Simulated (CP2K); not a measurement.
# C 1s spectrum of 2-methylthiophene

2-methylthiophene (C₅H₆S) as a free molecule: its C 1s excitations, computed by linear-response time-dependent DFT in CP2K (PBE with 45 % exact exchange, aug-cc-pVDZ basis) at a relaxed geometry; the core level is corrected by the GW2X method. Each line is drawn as a Gaussian of 0.4 eV full width. Dashed lines mark the ionisation thresholds.

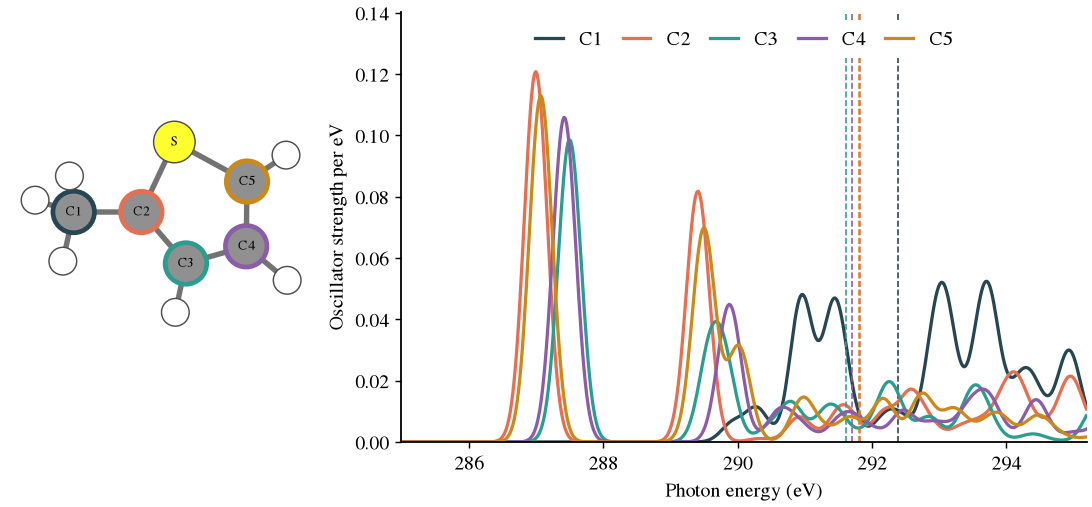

The first maxima lie at 287.0 eV for C2 (bonded to two C and S), 287.1 eV for C5 (bonded to C, S and H), 287.4 eV for C4 (bonded to two C and H), 287.5 eV for C3 (bonded to two C and H) and 290.3 eV, a weak one, for C1 (bonded to C and three H). The level of C1 is the deepest: its ionisation energy, 292.4 eV, exceeds that of C3 by 0.8 eV. Against measured spectra such C 1s lines come out up to 2.5 eV too high, by how much varies from molecule to molecule. Vibrations aren't included. Above the threshold the continuum is cut into single lines by the finite basis, so their positions mean little.

The run (CP2K, core-level spectrum, PBEh(45%), all-electron, C5H6S, 12 atoms, basis aug-cc-pVDZ) took 45 s on 2 threads of Arm Neoverse V2, shared host.
